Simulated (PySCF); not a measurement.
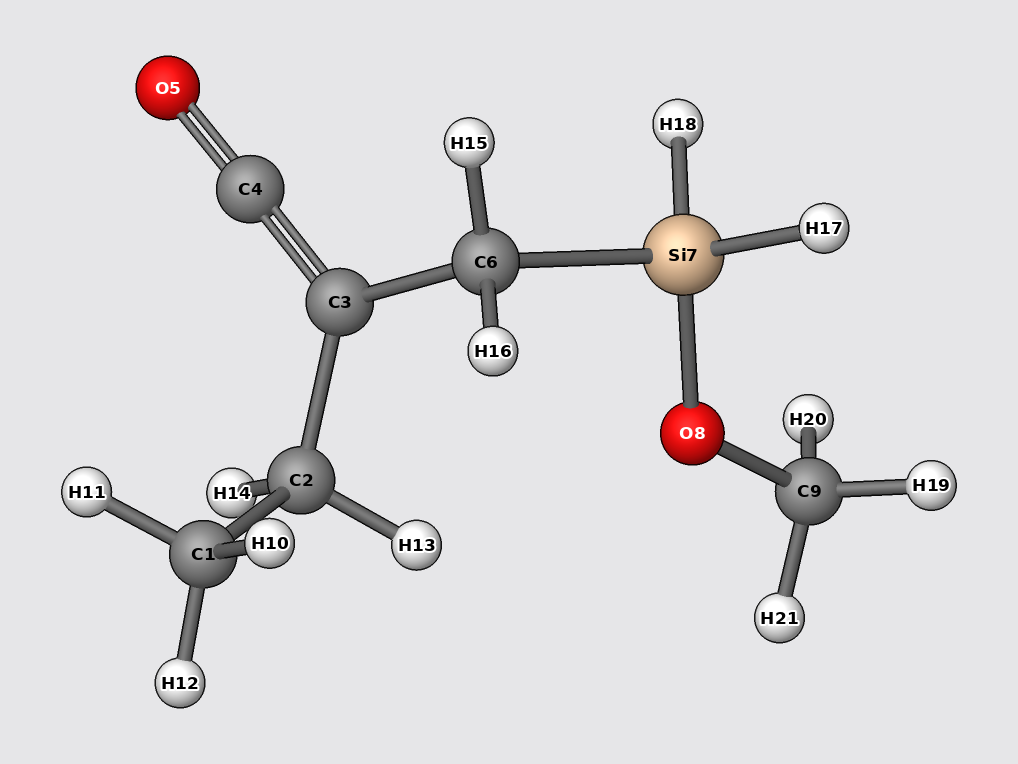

The questions are on IAO charges. The geometry was computed by an optimisation with GFN2-xTB. No frequency run is at hand to confirm it as a minimum. Method: PBE0/pcSseg-1, gas phase (PySCF 2.14.0).

Which atom carries the highest charge (most positive or least negative)?

Answer. Si7 (1.01 e).

And the lowest?

Answer. O8 (−0.64 e).

List the IAO charges.

| atom | value (e) |
| --- | --- |
| C1 | −0.41 |
| C2 | −0.23 |
| C3 | −0.20 |
| C4 | 0.41 |
| O5 | −0.31 |
| C6 | −0.53 |
| Si7 | 1.01 |
| O8 | −0.64 |
| C9 | −0.20 |
| H10 | 0.13 |
| H11 | 0.14 |
| H12 | 0.14 |
| H13 | 0.15 |
| H14 | 0.14 |
| H15 | 0.16 |
| H16 | 0.15 |
| H17 | −0.17 |
| H18 | −0.16 |
| H19 | 0.13 |
| H20 | 0.13 |
| H21 | 0.15 |

The geometry is semi-empirical. Around Si such bond lengths and angles can be off by a tenth of an ångström or more and by several degrees, and values that hang on the shape move with them.

The PBE0/pcSseg-1 NMR shielding run behind this (21 atoms in its input) took 86 s (wall time) on one thread of Arm Neoverse N1, with a peak memory of 1 GiB. The host was shared with other jobs.
